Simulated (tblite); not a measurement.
Property calculation of C$_{2}$H$_{5}$FSi

System: C$_{2}$H$_{5}$FSi.
Method: GFN2-xTB, R-SCC (tblite 0.8.0).

The geometry comes from this level: PBE0-D4/def2-TZVP.

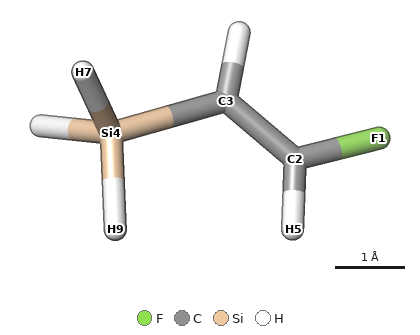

Fig. 1: The structure as given in the input (stick view, seen at a tilt; atoms are numbered from 1 in the order of the input). Bond lengths as drawn: C–C 1.32 Å, C–F 1.34 Å, C–H 1.09 Å, C–Si 1.85 Å and H–Si 1.49 Å.

Input (calc.py)
```python
import json
import numpy as np
from tblite.interface import Calculator

symbols = ["F", "C", "C", "Si", "H", "H", "H", "H", "H"]
numbers = np.array([9, 6, 6, 14, 1, 1, 1, 1, 1])
positions = np.array([
    [-1.259900, 2.360900, 0.506400],
    [-0.578300, 1.355000, -0.048000],
    [-0.336700, 0.219900, 0.584900],
    [0.614100, -1.145000, -0.228900],
    [-0.264200, 1.599600, -1.058100],
    [-0.716100, 0.118100, 1.598600],
    [1.843700, -1.465600, 0.542800],
    [-0.206700, -2.381600, -0.316300],
    [0.992500, -0.707600, -1.598500],
]) / 0.52917721  # angstrom to bohr

xtb = Calculator("GFN2-xTB", numbers, positions, charge=0, uhf=0)
xtb.add("bond-orders")
xtb.add("molecular-multipoles")
wfn = xtb.singlepoint()

thr = 0.3
print(f"total energy: {wfn.get('energy'):.8f} Eh")
eps = np.atleast_2d(wfn.get("orbital-energies")) * 27.211386
occ = np.atleast_2d(wfn.get("orbital-occupations"))
filled = occ.sum(axis=0) if eps.shape[0] == 1 else occ[0]
homo = np.nonzero(filled > 0.5)[0].max()
print(f"HOMO {eps[0, homo]:.4f} eV")
if homo + 1 < eps.shape[1]:
    print(f"LUMO {eps[0, homo + 1]:.4f} eV, gap {eps[0, homo + 1] - eps[0, homo]:.4f} eV")
mu = wfn.get("dipole") * 2.541746
print(f"|mu|: {np.linalg.norm(mu):.4f} D, components " + " ".join(f"{c:.4f}" for c in mu))
q = wfn.get("charges")
print("atom     charge    atomic energy/Eh")
for i, (s, e) in enumerate(zip(symbols, wfn.get("energies"))):
    print(f"{s:<2}{i + 1:<3} {q[i]:9.4f} {e:14.6f}")
bo = wfn.get("bond-orders")
bo = bo[..., 0] if bo.ndim == 3 else bo
print("Bond orders above {}:".format(thr))
for i in range(len(symbols)):
    for k in range(i):
        if bo[i, k] > thr:
            print(f"  {symbols[k]}{k + 1}-{symbols[i]}{i + 1}  {bo[i, k]:.3f}")
print("traceless quadrupole (xx xy yy xz yz zz, e bohr^2):", np.round(wfn.get("quadrupole"), 4))
out = {k: np.asarray(wfn.get(k)).tolist() for k in ("energy", "gradient", "charges", "dipole", "orbital-energies", "orbital-occupations", "bond-orders", "energies", "quadrupole")}
out.update(symbols=symbols, positions=(positions * 0.529177210903).tolist())
json.dump(out, open("results.json", "w"))
```

Run as:
```bash
python calc.py
```

Log
```
------------------------------------------------------------
  cycle        total energy    energy error   density error
------------------------------------------------------------
      1     -13.13083287050  -1.3267852E+01   2.4254517E-01
      2     -13.22987694271  -9.9044072E-02   1.0260823E-01
      3     -13.22857665877   1.3002839E-03   8.0426862E-02
      4     -13.25193554260  -2.3358884E-02   3.1840361E-02
      5     -13.25262117813  -6.8563552E-04   1.1992787E-02
      6     -13.25269642112  -7.5242989E-05   7.4873369E-03
      7     -13.25273185065  -3.5429530E-05   1.9000457E-03
      8     -13.25273146575   3.8490194E-07   6.4135634E-04
      9     -13.25273247793  -1.0121879E-06   1.4088546E-04
     10     -13.25273248697  -9.0387253E-09   4.3200319E-05
     11     -13.25273249130  -4.3320245E-09   1.1559155E-05
------------------------------------------------------------

 total:                                   0.005 sec
total energy: -13.25273249 Eh
HOMO -11.3055 eV
LUMO -6.6391 eV, gap 4.6664 eV
|mu|: 1.5165 D, components 0.7517 -1.2229 -0.4889
atom     charge    atomic energy/Eh
F 1     -0.2130      -4.768119
C 2      0.1255      -2.132191
C 3     -0.1626      -2.138999
Si4      0.4466      -1.717951
H 5      0.0382      -0.491519
H 6      0.0518      -0.492479
H 7     -0.0919      -0.502467
H 8     -0.0919      -0.502471
H 9     -0.1026      -0.506537
Bond orders above 0.3:
  F1-C2  0.976
  C2-C3  1.909
  C3-Si4  0.905
  C2-H5  0.963
  C3-H6  0.971
  Si4-H7  0.895
  Si4-H8  0.895
  Si4-H9  0.897
traceless quadrupole (xx xy yy xz yz zz, e bohr^2): [ 0.212   7.7451 -3.5091  1.6177 -6.5419  3.2971]
```

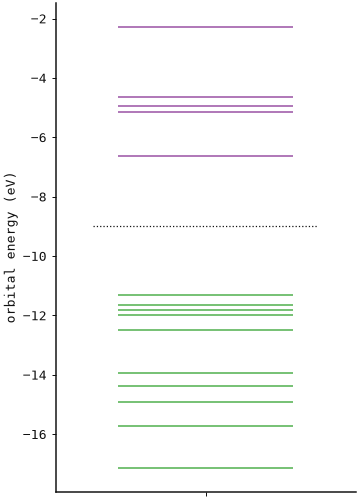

Fig. 2: Orbital energies near the frontier; the dotted line parts filled from empty levels, and levels within 0.02 eV of each other stand side by side. Highest filled −11.31 eV, lowest empty −6.64 eV, 4.67 eV apart.

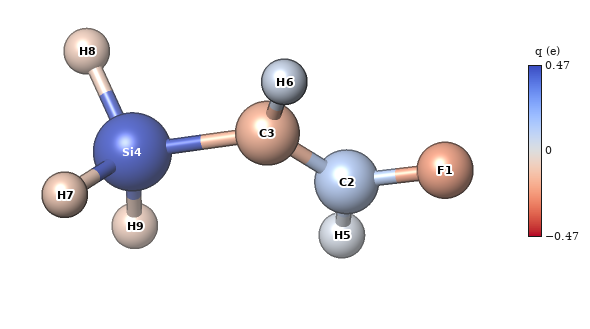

Fig. 3: Mulliken charges, as the colour of each atom (ball-and-stick view, seen at a tilt; atoms are numbered from 1 in the order of the input). By element: F −0.21, C −0.16 to +0.13, Si +0.45 and H −0.10 to +0.05 e.

Results in brief

- outcome: converged
- total energy: −13.252732 hartree
- basis functions: 26
- largest force: 1.070 eV/Å
- HOMO: −11.31 eV
- LUMO: −6.64 eV
- dipole moment: 1.52 D
- hardware: 1 thread of Intel Xeon @ 2.50GHz (Skylake/Cascade Lake), 64 GiB of memory available, shared host
- peak memory: 0.11 GiB

Time and hardware: the tblite run behind this (9 atoms in its input) took 0.18 s on one thread of Intel Xeon Platinum 8259CL (Skylake/Cascade Lake). The machine was shared with other jobs.
